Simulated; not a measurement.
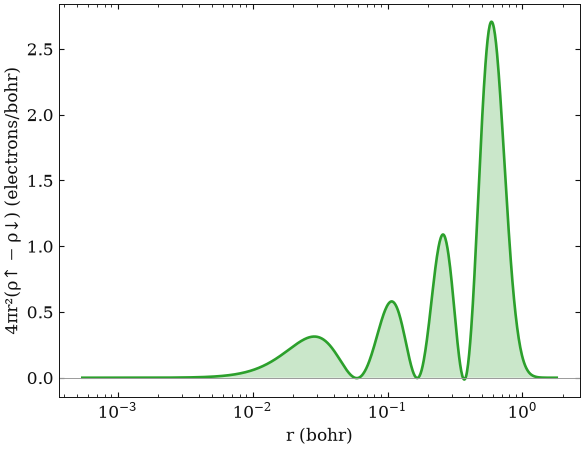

System: U³⁹⁺ (Z = 92, 53 electrons), configuration [Kr] 4d10 5s2 5p5 (high spin). The calculation used the in-house radial solver at this level: scalar-relativistic Kohn-Sham, PBEsol, spin-polarised, spherical densities, finite nucleus.

The plot shows the radial spin density.

Describe it and give its main numbers.

Answer. The curve integrates to 1 unpaired electron, held by 5p (+1). Its largest value, 2.71 electrons/bohr, lies near r = 0.59 bohr. Regions of the opposite sign are negligible.

Cost: the run behind this took 0.31 s on one thread (processor not recorded).
